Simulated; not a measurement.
# Redistribution: C4H9F + C2H2F4 → C3H6F2 + C3H5F3

Species: C4H9F `CC(C)CF`, singlet; C2H2F4 (norflurane) `FCC(F)(F)F`, singlet; C3H6F2 `CC(F)CF`, singlet; C3H5F3 (1,2,2-trifluoropropane) `CC(F)(F)CF`, singlet. The partners trade CH3 for F; both sit on C, so the bond types are kept.

Shapes, held fixed at every level: PBE0-D4/def2-TZVP. Flexible molecules stand in one conformer, not always the lowest. Programs: an electronic-structure code. The zero-point and thermal change to 298 K, harmonic and unscaled (PBE0-D4/def2-TZVP), is -0.6 kJ/mol.

```tsv
level	kind	ΔH(298 K) (kJ/mol)	less CCSD(T)/CBS estimate	core time (sum over the molecules)
HF/def2-TZVPP	Hartree–Fock	+14.5	-0.7	–
PBE-D4/def2-TZVPP	GGA	+15.9	+0.7	30 s
B3LYP-D4/def2-TZVPP	global hybrid	+11.6	-3.6	51 s
wB97M-V/def2-TZVPP	range-separated hybrid	+15.9	+0.7	2.1 min
wB97X-V/def2-TZVPP	range-separated hybrid	+14.7	-0.5	85 s
CCSD(T)/def2-SVP	coupled cluster or CI	+33.0	+17.8	85 s
CCSD(T)/CBS estimate	coupled cluster or CI	+15.2	0.0	44 min
```

The highest level, CCSD(T)/CBS estimate, gives ΔH(298 K) = +15.2 kJ/mol; the levels span +11.6 to +33.0. The column of differences is taken from that level and isn't an error. No measured value is set beside it here. The CBS estimate extrapolates MP2 from def2-TZVPP and def2-QZVPP and adds CCSD(T) − MP2 in the triple-zeta set, cores frozen. Core time is wall time times threads, on shared x86 and Arm servers, and rough.

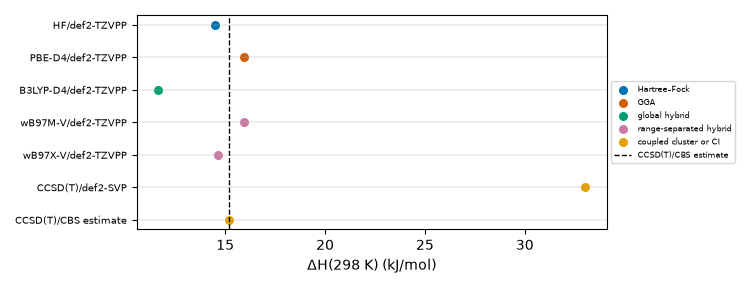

The values of the table, level by level.

Time and hardware: 28 of the runs behind this (inputs of 8 to 14 atoms) took 1.6 s to 4.7 min of wall time each (median 7 s), on 4 threads of Arm Neoverse V1 or Arm Neoverse V2 (where recorded). Among them: PBE-D4/def2-TZVPP single point (4 runs), 1.6 to 3 s each; CCSD(T)/def2-TZVPP single point (4 runs), 1.8 to 4.7 min each. Each time covers all that its run computed. Some hosts were shared, and the program was a development build.
